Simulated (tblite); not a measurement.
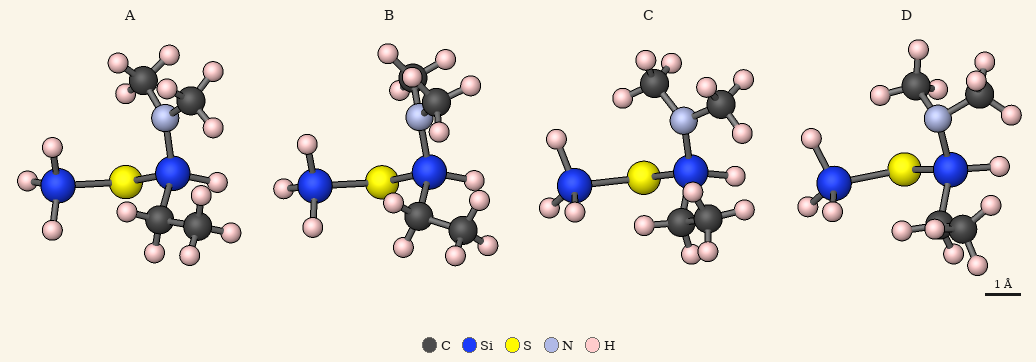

4 geometries from one relaxation of C$_{4}$H$_{15}$NSSi$_{2}$, in shuffled order. Style: ball-and-stick. Shown at a tilt.

Computed with tblite, GFN2-xTB geometry optimisation, gas phase. 

Question: Put them in the order of the run, from the start to the converged end.

Answer: D, C, A, B. They are steps 0, 46, 158, 274, at +131.8 kJ/mol, +16.0 kJ/mol, +4.90 kJ/mol relative to the last. The energy falls by 131.8 kJ/mol in 274 geometry steps. The atom that moves furthest after the best rigid fit is an H atom (2.08 Å). By element the largest moves are H 2.08 Å, C 0.85 Å, N 0.50 Å, S 0.41 Å, Si 0.23 Å. Some distances before and after: C–Si 1.841 → 1.900 Å, N–Si 1.767 → 1.719 Å, C–H 1.130 → 1.089 Å, C–N 1.481 → 1.446 Å. Bond angles that change, for instance: Si–N–C 106.4° → 121.1°, N–Si–H 107.3° → 117.2°, S–Si–H 110.4° → 100.6°. Among other motions, groups turn about C–C by about 45°, C–Si by about 40°, S–Si by about 35°. The run took 3.4 s on 1 thread of Arm Neoverse V1, on a shared host.
